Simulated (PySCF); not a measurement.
# Run report: CH₁₂OSi₄, geometry relaxation

System: CH₁₂OSi₄, SMILES CO[Si]([SiH3])([SiH3])[SiH3].
Method: PBE0-D3(BJ)/def2-SVP geometry optimisation, gas phase (PySCF 2.14.0).

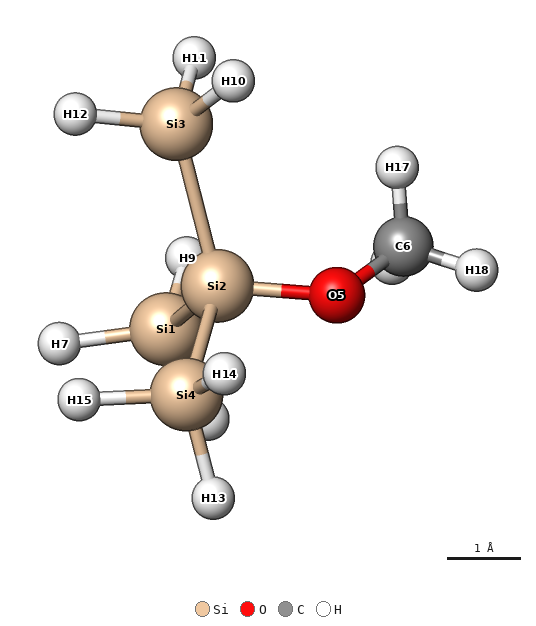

**Figure 1.** The starting structure (ball-and-stick view, seen at a tilt; atoms are numbered from 1 in the order of the input). Bond lengths as drawn: C–H 1.08 to 1.10 Å, C–O 1.38 Å, H–Si 1.43 to 1.50 Å, O–Si 1.65 Å and Si–Si 2.31 to 2.35 Å.

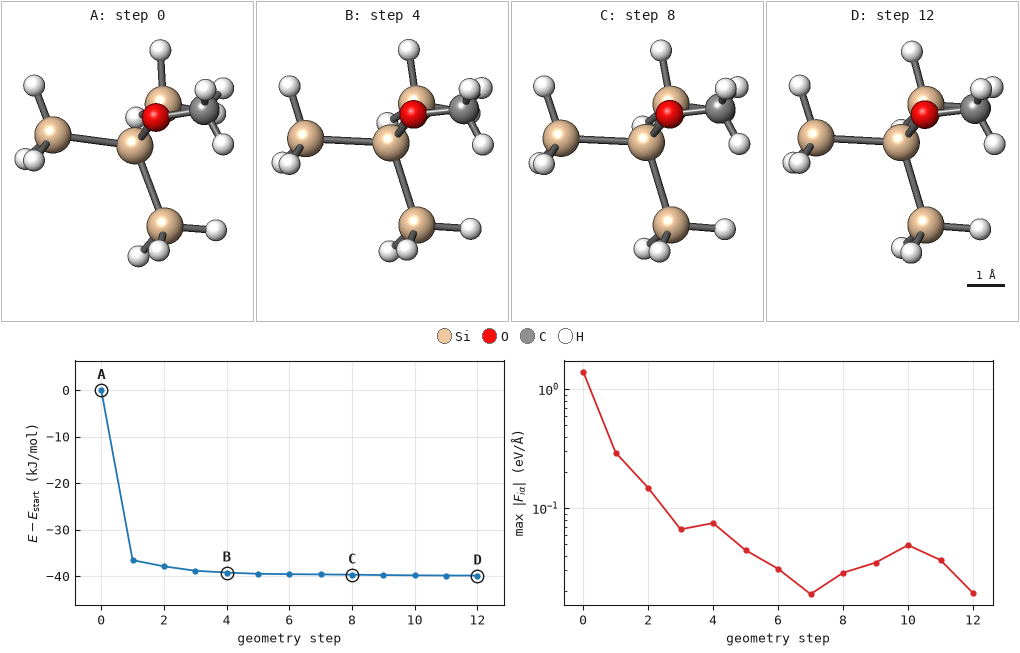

**Figure 2.** Frames of the relaxation (ball-and-stick view, seen at a tilt) above the curves, on which the letters mark them (steps are counted from 0).

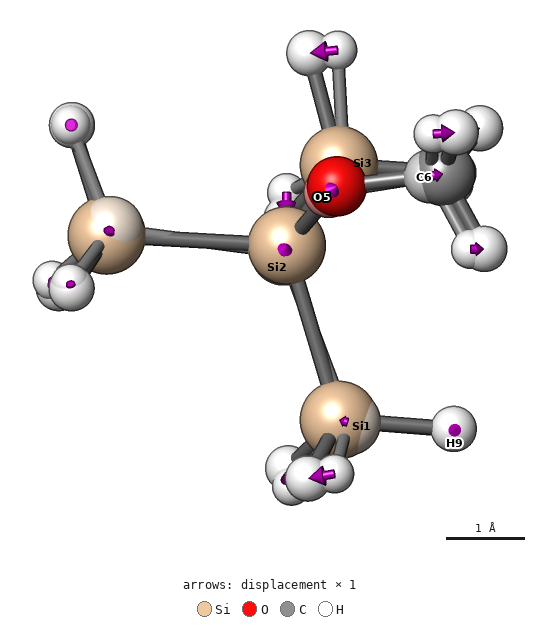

**Figure 3.** Start (faint) and end (solid) with the displacements as pink arrows, at true length (ball-and-stick view, seen at a tilt). The two geometries are laid on each other by the best rigid fit. The largest move after the best rigid fit is that of H10, 0.38 Å. By element the largest moves are H 0.38 Å, O 0.22 Å, Si 0.19 Å, C 0.17 Å. Distances before and after: Si1–H9 1.431 → 1.498 Å, Si3–H12 1.442 → 1.497 Å, Si4–H14 1.445 → 1.495 Å, Si1–H8 1.450 → 1.496 Å. Among the angles that change: Si4–Si2–O5 96.9° → 106.5°, Si2–Si4–H14 118.5° → 110.7°, Si1–Si2–Si4 117.3° → 110.0°. Over 12 geometry steps the energy falls by 39.9 kJ/mol. Largest force component: 1.4 eV/Å at the start, 0.019 eV/Å at the end. (Atoms are counted from 1 in the order of the input.)

The input that produced these results follows, with the program's output.

Input
```
{"job": {"xc": "PBE0", "basis": "def2-SVP", "d3": "d3bj", "grid": 2, "kind": "geom", "shake": 0.01}, "charge": 0, "multiplicity": 1}
Si    -1.403141    -1.737596    -0.598103
Si    -0.261172     0.235475    -0.029459
Si     1.148721     0.904152    -1.777379
Si    -1.493299     1.929069     0.933925
O      0.674572    -0.100130     1.285817
C      1.679960    -1.039285     1.389064
H     -2.477435    -1.425218    -1.567158
H     -2.048441    -2.387546     0.525532
H     -0.580039    -2.739933    -1.202853
H      2.222426     1.842064    -1.354497
H      1.881783    -0.213065    -2.392040
H      0.422944     1.566310    -2.833218
H     -2.388862     1.533323     2.064218
H     -0.799049     3.109281     1.396226
H     -2.458141     2.392952    -0.095749
H      1.288331    -2.033704     1.215419
H      2.479083    -0.833093     0.662792
H      2.092987    -0.997414     2.403378
```

The first line tells a small driver script what to run in PySCF; the rest is the geometry in Å.

Launched with:
```bash
OMP_NUM_THREADS=1 python <driver script> task.json out
```

Output
```
step   0  E = -1277.45006212  max force = 0.027312
step   1  E = -1277.46397732  max force = 0.005701
step   2  E = -1277.46448816  max force = 0.002885
step   3  E = -1277.46484649  max force = 0.001293
step   4  E = -1277.46499631  max force = 0.001458
step   5  E = -1277.46509731  max force = 0.000863
step   6  E = -1277.46512762  max force = 0.000603
step   7  E = -1277.46514620  max force = 0.000370
step   8  E = -1277.46516926  max force = 0.000558
step   9  E = -1277.46519961  max force = 0.000679
step  10  E = -1277.46522437  max force = 0.000952
step  11  E = -1277.46523725  max force = 0.000714
step  12  E = -1277.46524129  max force = 0.000377
optimisation converged
```

Trajectory as extended XYZ (Å, eV, eV/Å), 13 frames, from step=0 to step=12
```
18
Properties=species:S:1:pos:R:3:forces:R:3 step=0 energy=-34761.18676
Si   -1.4031   -1.7376   -0.5981   -0.6461   1.0196  -0.2268
Si   -0.2612    0.2355   -0.0295    0.0076  -0.0969  -0.1159
Si    1.1487    0.9042   -1.7774    0.4393   0.0041   0.3795
Si   -1.4933    1.9291    0.9339   -1.4044  -0.1762  -0.3510
O     0.6746   -0.1001    1.2858    0.2142   0.2881   0.9665
C     1.6800   -1.0393    1.3891    0.2479   0.3868   0.0624
H    -2.4774   -1.4252   -1.5672   -0.2182   0.1303  -0.2660
H    -2.0484   -2.3876    0.5255   -0.3419  -0.2341   0.8833
H    -0.5800   -2.7399   -1.2028    0.9729  -0.8000  -0.5904
H     2.2224    1.8421   -1.3545    0.0221   0.1760   0.3032
H     1.8818   -0.2131   -2.3920    0.1147  -0.5536  -0.1459
H     0.4229    1.5663   -2.8332   -0.6598   0.4580  -0.7759
H    -2.3889    1.5333    2.0642    0.1791  -0.3496   0.0686
H    -0.7991    3.1093    1.3962    0.8283   0.6376   0.1964
H    -2.4581    2.3929   -0.0958   -0.1536   0.1730  -0.2770
H     1.2883   -2.0337    1.2154   -0.0874  -0.8687  -0.1314
H     2.4791   -0.8331    0.6628    0.3105  -0.1293  -0.0806
H     2.0930   -0.9974    2.4034    0.1748  -0.0651   0.1009
18
Properties=species:S:1:pos:R:3:forces:R:3 step=1 energy=-34761.56541
Si   -1.4479   -1.6917   -0.5808   -0.1433   0.2106  -0.0758
Si   -0.2372    0.2376    0.0178    0.2932  -0.1450   0.2711
Si    1.1572    0.9284   -1.7511    0.0367  -0.0435   0.0273
Si   -1.5989    1.9479    0.8366   -0.2088  -0.0292  -0.1215
O     0.7330   -0.1175    1.3559   -0.1212   0.0973  -0.0319
C     1.7427   -1.0825    1.3996   -0.0762  -0.0096  -0.0654
H    -2.5101   -1.3566   -1.5800    0.0068   0.0248  -0.0144
H    -2.1004   -2.2891    0.6184   -0.0275  -0.0295   0.1011
H    -0.5472   -2.7024   -1.1888    0.1445  -0.1771  -0.0809
H     2.1795    1.8971   -1.2451   -0.0185   0.0071   0.0182
H     1.8767   -0.2406   -2.3467    0.0132  -0.0181  -0.0051
H     0.3660    1.5846   -2.8278   -0.0899   0.0530  -0.0959
H    -2.4164    1.4252    1.9727    0.0470   0.0173   0.0679
H    -0.7542    3.0903    1.2793    0.0554   0.0751   0.0796
H    -2.5506    2.4352   -0.2104    0.0415  -0.0142  -0.0500
H     1.3522   -2.1006    1.2109    0.0203  -0.0140  -0.0148
H     2.5436   -0.8838    0.6623    0.0102  -0.0081  -0.0029
H     2.1935   -1.0757    2.4036    0.0165   0.0031  -0.0068
18
Properties=species:S:1:pos:R:3:forces:R:3 step=2 energy=-34761.57931
Si   -1.4430   -1.6849   -0.5787   -0.0395   0.0366  -0.0483
Si   -0.2254    0.2342    0.0396    0.1432  -0.0569   0.1484
Si    1.1532    0.9264   -1.7418   -0.0146  -0.0052  -0.0321
Si   -1.6044    1.9502    0.8304   -0.0821  -0.0008  -0.0604
O     0.7386   -0.1203    1.3765   -0.0685   0.0457   0.0125
C     1.7437   -1.0907    1.3954    0.0069  -0.0267  -0.0433
H    -2.4925   -1.3327   -1.5863    0.0146   0.0109  -0.0027
H    -2.1091   -2.2781    0.6221    0.0008  -0.0033   0.0055
H    -0.5390   -2.7124   -1.1836    0.0031  -0.0238   0.0030
H     2.1652    1.9083   -1.2409   -0.0069   0.0099  -0.0017
H     1.8810   -0.2390   -2.3374    0.0035   0.0071  -0.0008
H     0.3415    1.5733   -2.8191   -0.0167  -0.0065   0.0006
H    -2.4226    1.4402    1.9732    0.0248   0.0216   0.0227
H    -0.7649    3.1019    1.2786   -0.0046   0.0057   0.0233
H    -2.5378    2.4192   -0.2415    0.0289  -0.0128  -0.0182
H     1.3507   -2.1058    1.1951   -0.0021   0.0021  -0.0035
H     2.5374   -0.8848    0.6519    0.0055  -0.0030  -0.0022
H     2.2087   -1.0994    2.3930    0.0038  -0.0005  -0.0029
18
Properties=species:S:1:pos:R:3:forces:R:3 step=3 energy=-34761.58907
Si   -1.4366   -1.6699   -0.5739    0.0387  -0.0665   0.0066
Si   -0.2020    0.2273    0.0810   -0.0269   0.0359  -0.0028
Si    1.1439    0.9257   -1.7246   -0.0313   0.0196  -0.0236
Si   -1.6100    1.9497    0.8175    0.0523   0.0050   0.0114
O     0.7558   -0.1302    1.4154    0.0076  -0.0102   0.0333
C     1.7550   -1.1082    1.3940    0.0581  -0.0425  -0.0131
H    -2.4592   -1.2829   -1.5956    0.0069   0.0062  -0.0024
H    -2.1313   -2.2600    0.6156    0.0030   0.0074  -0.0446
H    -0.5420   -2.7183   -1.1726   -0.0632   0.0602   0.0372
H     2.1397    1.9351   -1.2462    0.0033   0.0086  -0.0208
H     1.8852   -0.2279   -2.3268    0.0030   0.0139   0.0004
H     0.2926    1.5477   -2.7907    0.0186  -0.0311   0.0430
H    -2.4391    1.4683    1.9650   -0.0141   0.0094  -0.0144
H    -0.7890    3.1187    1.2661   -0.0293  -0.0231  -0.0224
H    -2.5100    2.3818   -0.2963   -0.0026  -0.0071   0.0000
H     1.3516   -2.1156    1.1753   -0.0074   0.0061   0.0074
H     2.5374   -0.8912    0.6413   -0.0076   0.0068   0.0026
H     2.2393   -1.1442    2.3817   -0.0092   0.0014   0.0020
18
Properties=species:S:1:pos:R:3:forces:R:3 step=4 energy=-34761.59314
Si   -1.4347   -1.6569   -0.5703    0.0407  -0.0640   0.0250
Si   -0.1846    0.2216    0.1104   -0.0661   0.0486  -0.0403
Si    1.1353    0.9272   -1.7120   -0.0172   0.0183  -0.0006
Si   -1.6093    1.9465    0.8087    0.0750   0.0078   0.0373
O     0.7725   -0.1423    1.4426    0.0267  -0.0379   0.0067
C     1.7695   -1.1240    1.3988    0.0481  -0.0191   0.0074
H    -2.4347   -1.2387   -1.6020    0.0027   0.0050  -0.0028
H    -2.1567   -2.2477    0.6020   -0.0031   0.0080  -0.0388
H    -0.5540   -2.7166   -1.1674   -0.0473   0.0537   0.0278
H     2.1206    1.9589   -1.2601    0.0028   0.0056  -0.0208
H     1.8859   -0.2156   -2.3229    0.0043   0.0092   0.0022
H     0.2514    1.5259   -2.7639    0.0143  -0.0238   0.0310
H    -2.4556    1.4874    1.9525   -0.0224  -0.0001  -0.0232
H    -0.8064    3.1305    1.2498   -0.0210  -0.0180  -0.0273
H    -2.4868    2.3488   -0.3336   -0.0133  -0.0055   0.0036
H     1.3610   -2.1269    1.1700   -0.0081   0.0070   0.0068
H     2.5456   -0.8981    0.6422   -0.0077   0.0046   0.0032
H     2.2622   -1.1744    2.3815   -0.0084   0.0005   0.0029
18
Properties=species:S:1:pos:R:3:forces:R:3 step=5 energy=-34761.59589
Si   -1.4356   -1.6442   -0.5677    0.0130  -0.0201   0.0192
Si   -0.1699    0.2162    0.1343   -0.0401   0.0248  -0.0203
Si    1.1268    0.9297   -1.7015    0.0018   0.0069   0.0124
Si   -1.6044    1.9426    0.8029    0.0444   0.0093   0.0330
O     0.7893   -0.1570    1.4633    0.0224  -0.0384  -0.0288
C     1.7865   -1.1397    1.4072    0.0051   0.0112   0.0188
H    -2.4116   -1.1942   -1.6093    0.0010   0.0021  -0.0034
H    -2.1884   -2.2353    0.5830   -0.0083   0.0054  -0.0131
H    -0.5699   -2.7115   -1.1642   -0.0066   0.0138   0.0065
H     2.1014    1.9842   -1.2803   -0.0016   0.0034  -0.0099
H     1.8867   -0.2023   -2.3198    0.0054   0.0014   0.0042
H     0.2112    1.5022   -2.7384    0.0000  -0.0085   0.0035
H    -2.4722    1.5022    1.9377   -0.0138  -0.0055  -0.0145
H    -0.8194    3.1414    1.2313   -0.0039  -0.0036  -0.0137
H    -2.4649    2.3163   -0.3622   -0.0115  -0.0039   0.0021
H     1.3749   -2.1396    1.1718   -0.0016   0.0011   0.0016
H     2.5595   -0.9069    0.6499   -0.0029   0.0006   0.0010
H     2.2812   -1.1985    2.3883   -0.0027   0.0000   0.0013
18
Properties=species:S:1:pos:R:3:forces:R:3 step=6 energy=-34761.59671
Si   -1.4381   -1.6400   -0.5681   -0.0053   0.0075   0.0035
Si   -0.1670    0.2146    0.1387   -0.0062   0.0036   0.0064
Si    1.1244    0.9305   -1.6994    0.0042  -0.0001   0.0066
Si   -1.6001    1.9419    0.8039    0.0107   0.0062   0.0139
O     0.7938   -0.1635    1.4656    0.0092  -0.0242  -0.0310
C     1.7926   -1.1449    1.4116   -0.0133   0.0189   0.0144
H    -2.4034   -1.1799   -1.6156    0.0017  -0.0008  -0.0036
H    -2.2054   -2.2292    0.5729   -0.0073   0.0030   0.0013
H    -0.5762   -2.7095   -1.1621    0.0099  -0.0071  -0.0010
H     2.0932    1.9951   -1.2907   -0.0041   0.0034  -0.0015
H     1.8903   -0.1981   -2.3163    0.0052  -0.0013   0.0049
H     0.1989    1.4898   -2.7339   -0.0042  -0.0025  -0.0079
H    -2.4760    1.5050    1.9336   -0.0025  -0.0038  -0.0028
H    -0.8199    3.1450    1.2259    0.0031   0.0027  -0.0018
H    -2.4590    2.3074   -0.3655   -0.0043  -0.0016   0.0003
H     1.3823   -2.1451    1.1755    0.0009  -0.0014  -0.0012
H     2.5666   -0.9105    0.6562    0.0010  -0.0017  -0.0006
H     2.2843   -1.2029    2.3943    0.0012  -0.0009   0.0002
18
Properties=species:S:1:pos:R:3:forces:R:3 step=7 energy=-34761.59722
Si   -1.4413   -1.6372   -0.5703   -0.0131   0.0190  -0.0095
Si   -0.1669    0.2138    0.1389    0.0140  -0.0071   0.0187
Si    1.1234    0.9301   -1.6994    0.0009  -0.0035  -0.0023
Si   -1.5960    1.9426    0.8068   -0.0124   0.0012  -0.0025
O     0.7947   -0.1681    1.4639   -0.0015  -0.0072  -0.0183
C     1.7950   -1.1475    1.4146   -0.0154   0.0125   0.0047
H    -2.3967   -1.1734   -1.6255    0.0030  -0.0030  -0.0033
H    -2.2214   -2.2218    0.5641   -0.0040   0.0012   0.0072
H    -0.5793   -2.7098   -1.1576    0.0124  -0.0139  -0.0010
H     2.0846    2.0044   -1.2986   -0.0049   0.0036   0.0034
H     1.8979   -0.1965   -2.3094    0.0045  -0.0015   0.0050
H     0.1937    1.4758   -2.7373   -0.0028  -0.0013  -0.0102
H    -2.4750    1.5057    1.9341    0.0060  -0.0005   0.0058
H    -0.8163    3.1469    1.2251    0.0051   0.0041   0.0054
H    -2.4569    2.3055   -0.3623    0.0021   0.0011  -0.0002
H     1.3871   -2.1486    1.1784    0.0020  -0.0020  -0.0017
H     2.5713   -0.9128    0.6616    0.0021  -0.0020  -0.0007
H     2.2832   -1.2035    2.3992    0.0022  -0.0007  -0.0005
18
Properties=species:S:1:pos:R:3:forces:R:3 step=8 energy=-34761.59785
Si   -1.4464   -1.6330   -0.5749   -0.0144   0.0217  -0.0191
Si   -0.1676    0.2131    0.1384    0.0237  -0.0112   0.0176
Si    1.1226    0.9284   -1.7000   -0.0041  -0.0049  -0.0106
Si   -1.5902    1.9448    0.8117   -0.0287  -0.0059  -0.0156
O     0.7941   -0.1740    1.4611   -0.0120   0.0126   0.0047
C     1.7962   -1.1506    1.4178   -0.0063  -0.0029  -0.0081
H    -2.3845   -1.1676   -1.6448    0.0039  -0.0046  -0.0027
H    -2.2466   -2.2073    0.5507    0.0001  -0.0002   0.0091
H    -0.5823   -2.7126   -1.1466    0.0081  -0.0140   0.0022
H     2.0685    2.0195   -1.3088   -0.0047   0.0036   0.0062
H     1.9139   -0.1951   -2.2943    0.0037  -0.0008   0.0044
H     0.1894    1.4501   -2.7475    0.0009  -0.0018  -0.0081
H    -2.4695    1.5072    1.9385    0.0124   0.0033   0.0121
H    -0.8086    3.1488    1.2269    0.0048   0.0033   0.0096
H    -2.4550    2.3072   -0.3551    0.0075   0.0043  -0.0001
H     1.3919   -2.1530    1.1805    0.0015  -0.0010  -0.0010
H     2.5755   -0.9154    0.6681    0.0018  -0.0012  -0.0001
H     2.2799   -1.2047    2.4047    0.0018  -0.0002  -0.0006
18
Properties=species:S:1:pos:R:3:forces:R:3 step=9 energy=-34761.59867
Si   -1.4539   -1.6264   -0.5827   -0.0088   0.0148  -0.0209
Si   -0.1692    0.2127    0.1378    0.0201  -0.0086   0.0004
Si    1.1221    0.9246   -1.7010   -0.0076  -0.0041  -0.0148
Si   -1.5824    1.9490    0.8191   -0.0335  -0.0127  -0.0208
O     0.7913   -0.1813    1.4579   -0.0183   0.0311   0.0349
C     1.7951   -1.1552    1.4204    0.0105  -0.0236  -0.0213
H    -2.3625   -1.1631   -1.6787    0.0038  -0.0045  -0.0016
H    -2.2857   -2.1812    0.5298    0.0038  -0.0011   0.0070
H    -0.5862   -2.7199   -1.1235   -0.0009  -0.0082   0.0059
H     2.0400    2.0440   -1.3232   -0.0032   0.0027   0.0063
H     1.9439   -0.1924   -2.2656    0.0022   0.0005   0.0030
H     0.1873    1.4050   -2.7672    0.0051  -0.0027  -0.0026
H    -2.4577    1.5111    1.9490    0.0144   0.0063   0.0136
H    -0.7950    3.1503    1.2317    0.0028   0.0009   0.0093
H    -2.4527    2.3144   -0.3428    0.0100   0.0070   0.0005
H     1.3948   -2.1586    1.1805   -0.0003   0.0008   0.0005
H     2.5783   -0.9186    0.6751    0.0000   0.0007   0.0009
H     2.2737   -1.2085    2.4099   -0.0001   0.0008  -0.0003
18
Properties=species:S:1:pos:R:3:forces:R:3 step=10 energy=-34761.59935
Si   -1.4602   -1.6204   -0.5900   -0.0002   0.0025  -0.0111
Si   -0.1711    0.2132    0.1368    0.0058  -0.0028  -0.0212
Si    1.1233    0.9205   -1.7018   -0.0061  -0.0006  -0.0100
Si   -1.5760    1.9539    0.8254   -0.0210  -0.0132  -0.0129
O     0.7869   -0.1862    1.4563   -0.0143   0.0336   0.0490
C     1.7908   -1.1597    1.4201    0.0201  -0.0317  -0.0241
H    -2.3385   -1.1641   -1.7131    0.0022  -0.0024  -0.0006
H    -2.3220   -2.1533    0.5107    0.0041  -0.0006   0.0021
H    -0.5900   -2.7297   -1.0951   -0.0075  -0.0005   0.0061
H     2.0106    2.0681   -1.3354   -0.0010   0.0011   0.0031
H     1.9775   -0.1885   -2.2333    0.0008   0.0012   0.0012
H     0.1911    1.3578   -2.7887    0.0057  -0.0027   0.0022
H    -2.4437    1.5166    1.9614    0.0090   0.0056   0.0080
H    -0.7809    3.1505    1.2375    0.0006  -0.0011   0.0041
H    -2.4514    2.3259   -0.3304    0.0070   0.0064   0.0009
H     1.3918   -2.1627    1.1769   -0.0017   0.0022   0.0015
H     2.5765   -0.9216    0.6779   -0.0017   0.0017   0.0017
H     2.2664   -1.2147    2.4110   -0.0020   0.0012   0.0001
18
Properties=species:S:1:pos:R:3:forces:R:3 step=11 energy=-34761.59970
Si   -1.4624   -1.6178   -0.5928    0.0044  -0.0053   0.0011
Si   -0.1721    0.2145    0.1360   -0.0057   0.0001  -0.0287
Si    1.1261    0.9184   -1.7016   -0.0017   0.0025  -0.0009
Si   -1.5736    1.9572    0.8275   -0.0030  -0.0069  -0.0004
O     0.7833   -0.1864    1.4572   -0.0036   0.0206   0.0367
C     1.7853   -1.1626    1.4175    0.0146  -0.0219  -0.0149
H    -2.3231   -1.1689   -1.7323    0.0005   0.0001  -0.0001
H    -2.3404   -2.1357    0.5023    0.0016   0.0008  -0.0014
H    -0.5920   -2.7378   -1.0738   -0.0071   0.0033   0.0029
H     1.9940    2.0824   -1.3405    0.0004  -0.0002  -0.0002
H     2.0004   -0.1849   -2.2116    0.0001   0.0009   0.0000
H     0.1983    1.3297   -2.8022    0.0028  -0.0018   0.0033
H    -2.4346    1.5214    1.9691    0.0010   0.0022   0.0004
H    -0.7724    3.1498    1.2404   -0.0004  -0.0013  -0.0015
H    -2.4512    2.3358   -0.3241    0.0014   0.0032   0.0007
H     1.3836   -2.1639    1.1719   -0.0016   0.0018   0.0013
H     2.5708   -0.9242    0.6754   -0.0018   0.0013   0.0015
H     2.2613   -1.2213    2.4079   -0.0021   0.0008   0.0004
18
Properties=species:S:1:pos:R:3:forces:R:3 step=12 energy=-34761.59981
Si   -1.4617   -1.6177   -0.5918    0.0033  -0.0051   0.0051
Si   -0.1718    0.2156    0.1355   -0.0064  -0.0010  -0.0194
Si    1.1287    0.9185   -1.7009    0.0012   0.0029   0.0035
Si   -1.5735    1.9583    0.8263    0.0048  -0.0007   0.0048
O     0.7821   -0.1845    1.4590    0.0033   0.0069   0.0151
C     1.7815   -1.1642    1.4154    0.0035  -0.0073  -0.0040
H    -2.3186   -1.1723   -1.7353   -0.0003   0.0010   0.0000
H    -2.3429   -2.1304    0.5032   -0.0003   0.0015  -0.0017
H    -0.5925   -2.7415   -1.0655   -0.0031   0.0023   0.0002
H     1.9914    2.0865   -1.3402    0.0004  -0.0006  -0.0010
H     2.0084   -0.1830   -2.2053    0.0001   0.0003  -0.0003
H     0.2030    1.3236   -2.8053    0.0000  -0.0009   0.0016
H    -2.4326    1.5238    1.9699   -0.0024  -0.0003  -0.0028
H    -0.7704    3.1496    1.2395   -0.0002  -0.0006  -0.0029
H    -2.4510    2.3396   -0.3242   -0.0015   0.0006   0.0002
H     1.3758   -2.1637    1.1693   -0.0007   0.0004   0.0004
H     2.5660   -0.9269    0.6721   -0.0006   0.0003   0.0007
H     2.2593   -1.2257    2.4048   -0.0011   0.0000   0.0004
```

Key numbers

```json
{"quantity": "outcome", "value": "converged"}
{"quantity": "total energy", "value": "−1277.465241 hartree"}
{"quantity": "dipole moment", "value": "0.97 D"}
{"quantity": "point group", "value": "C1"}
{"quantity": "hardware", "value": "1 CPU thread, shared host"}
{"quantity": "wall time", "value": "1.9 min"}
{"quantity": "peak memory", "value": "0.9 GiB"}
```

Hardware: one thread of AMD EPYC 9R45. The machine was shared with other jobs.
